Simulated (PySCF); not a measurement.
# C7H17FSi: NMR shielding calculation

- system: C7H17FSi, SMILES C[Si](C)(C)CCCCF
- method: GIAO PBE0/6-31G* NMR shielding, non-relativistic, gas phase (PySCF 2.14.0)

The geometry comes from this level: GFN2-xTB. Figures and captions count atoms from 1; the log counts them from 0 in places.

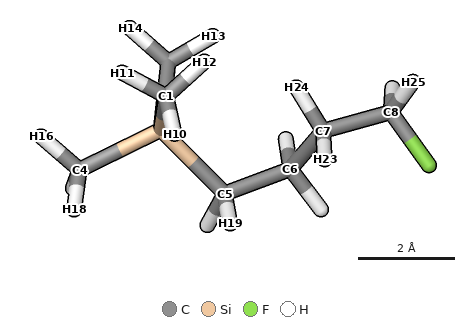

The structure as given in the input (stick view, seen at a tilt; atoms are numbered from 1 in the order of the input). Bond lengths as drawn: C–C 1.52 to 1.53 Å, C–F 1.38 Å, C–H 1.09 to 1.10 Å and C–Si 1.91 to 1.92 Å.

## Key numbers

| quantity | value |
| --- | --- |
| outcome | converged |
| total energy | −665.760276 hartree |
| HOMO | −7.69 eV |
| LUMO | 2.12 eV |
| dipole moment | 1.62 D |
| isotropic shielding, C | 115.1 to 199.0 ppm |
| isotropic shielding, Si | 411.6 ppm |
| isotropic shielding, F | 429.3 ppm |
| isotropic shielding, H | 27.5 to 32.5 ppm |
| hardware | 1 CPU thread, shared host |
| wall time | 29 s |
| peak memory | 0.87 GiB |

## Input
```
{"job": {"xc": "PBE0", "basis": "6-31G*", "kind": "nmr", "pop": false}, "charge": 0, "multiplicity": 1}
C     -0.980467     2.032127    -0.306759
Si    -1.366818     0.229834     0.199851
C     -1.298949    -0.899561    -1.338310
C     -3.126848     0.181548     0.936992
C     -0.161606    -0.407139     1.551049
C      1.175235    -0.953626     1.055108
C      2.044462     0.120682     0.407872
C      3.421958    -0.409401     0.038802
F      4.134683    -0.738073     1.169026
H     -0.756991     2.646606     0.560148
H     -1.831995     2.479544    -0.810782
H     -0.133280     2.100580    -0.982081
H     -0.329677    -0.860448    -1.826261
H     -2.043529    -0.604739    -2.071504
H     -1.492556    -1.935387    -1.075968
H     -3.859833     0.554780     0.228672
H     -3.419558    -0.828096     1.208263
H     -3.196656     0.793320     1.831175
H      0.033488     0.388671     2.272002
H     -0.661568    -1.201801     2.107657
H      0.998265    -1.755734     0.335620
H      1.726599    -1.379652     1.897508
H      2.164133     0.957359     1.098707
H      1.569465     0.492314    -0.499812
H      4.016436     0.342333    -0.491393
H      3.354561    -1.323425    -0.560686
```

The first line tells a small driver script what to run in PySCF; the rest is the geometry in Å.

Run as:
```bash
OMP_NUM_THREADS=1 python <driver script> task.json out
```

## The program's output
```
coarse grid: 20856 points
cycle   1  E = -665.7044089251  dE =  5.136e-01  |g| = 7.461e-01  |ddm| = 4.149e+00
cycle   2  E = -665.6708273411  dE =  3.358e-02  |g| = 8.707e-01  |ddm| = 1.404e+00
cycle   3  E = -665.8315309849  dE = -1.607e-01  |g| = 8.320e-02  |ddm| = 7.566e-01
cycle   4  E = -665.8327115894  dE = -1.181e-03  |g| = 2.759e-02  |ddm| = 7.635e-02
cycle   5  E = -665.8328703286  dE = -1.587e-04  |g| = 3.570e-03  |ddm| = 2.503e-02
cycle   6  E = -665.8328728840  dE = -2.555e-06  |g| = 1.331e-03  |ddm| = 4.602e-03
final grid: 193312 points
cycle   7  E = -665.7602403919  dE = -4.282e-05  |g| = 1.191e-02  |ddm| = 3.031e-02
cycle   8  E = -665.7602289338  dE =  1.146e-05  |g| = 1.425e-02  |ddm| = 2.304e-02
cycle   9  E = -665.7602757468  dE = -4.681e-05  |g| = 1.202e-03  |ddm| = 1.208e-02
cycle  10  E = -665.7602760055  dE = -2.587e-07  |g| = 1.765e-04  |ddm| = 1.060e-03
cycle  11  E = -665.7602760108  dE = -5.245e-09  |g| = 4.813e-05  |ddm| = 1.707e-04
cycle  12  E = -665.7602760113  dE = -5.191e-10  |g| = 1.775e-05  |ddm| = 6.032e-05
```

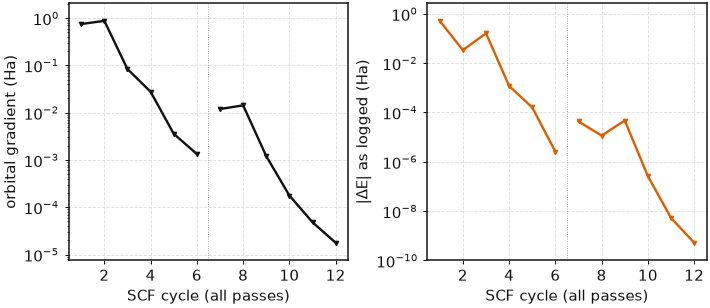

Convergence of the self-consistent field: orbital gradient and size of the energy change against the SCF cycle. The dotted line marks the change from a coarse to the final integration grid. The first 6 cycles use a coarse grid, the final grid takes over at cycle 7, and the field converges after 12 cycles in all.

```
converged SCF energy = -665.7602760113

GIAO shielding tensors (ppm)
atom      isotropic    diamagn.    paramagn.     s11        s22        s33       span
  0 C      194.268     252.275     -58.006    189.748    192.926    200.132     10.384
  1 Si     411.615     881.019    -469.404    401.707    412.989    420.149     18.442
  2 C      198.969     252.434     -53.466    195.258    199.315    202.333      7.075
  3 C      195.655     250.411     -54.756    189.401    196.017    201.546     12.146
  4 C      178.486     247.732     -69.246    171.583    175.505    188.369     16.786
  5 C      172.063     244.223     -72.160    159.334    175.137    181.717     22.382
  6 C      161.389     248.121     -86.732    151.127    156.349    176.692     25.566
  7 C      115.101     242.944    -127.844     81.950    102.678    160.674     78.724
  8 F      429.257     467.609     -38.352    387.849    437.354    462.568     74.719
  9 H       32.308      31.728       0.580     28.403     30.041     38.481     10.078
 10 H       32.329      30.870       1.459     27.613     29.932     39.443     11.830
 11 H       32.421      32.580      -0.159     28.056     31.137     38.071     10.016
 12 H       32.408      32.967      -0.559     27.506     31.426     38.292     10.786
 13 H       32.396      31.003       1.393     28.033     29.708     39.448     11.415
 14 H       32.429      31.667       0.761     28.487     29.545     39.254     10.767
 15 H       32.507      29.765       2.742     27.996     30.023     39.503     11.507
 16 H       32.499      30.232       2.267     28.027     30.278     39.191     11.164
 17 H       32.412      30.014       2.398     28.075     30.241     38.919     10.844
 18 H       31.686      32.257      -0.571     27.599     31.007     36.452      8.853
 19 H       31.436      31.607      -0.171     25.837     31.095     37.375     11.537
 20 H       30.917      32.667      -1.750     26.550     31.480     34.722      8.173
 21 H       30.052      31.334      -1.282     23.842     30.336     35.978     12.136
 22 H       30.640      32.289      -1.649     26.447     31.016     34.456      8.008
 23 H       30.933      33.594      -2.661     25.742     31.701     35.355      9.613
 24 H       27.548      27.935      -0.387     22.571     28.586     31.487      8.916
 25 H       27.819      28.787      -0.968     23.156     29.126     31.174      8.018
```

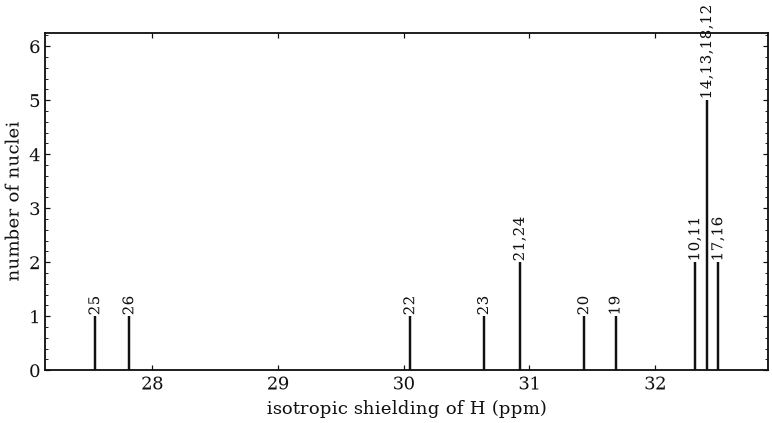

Isotropic shieldings of the hydrogen nuclei in this fixed geometry, labelled by atom number; shielding grows to the right, so chemical shift grows to the left. The least shielded is H25 (27.5 ppm), the most shielded H16 (32.5 ppm).

Hardware: one thread of Arm Neoverse V1. The machine was shared with other jobs.
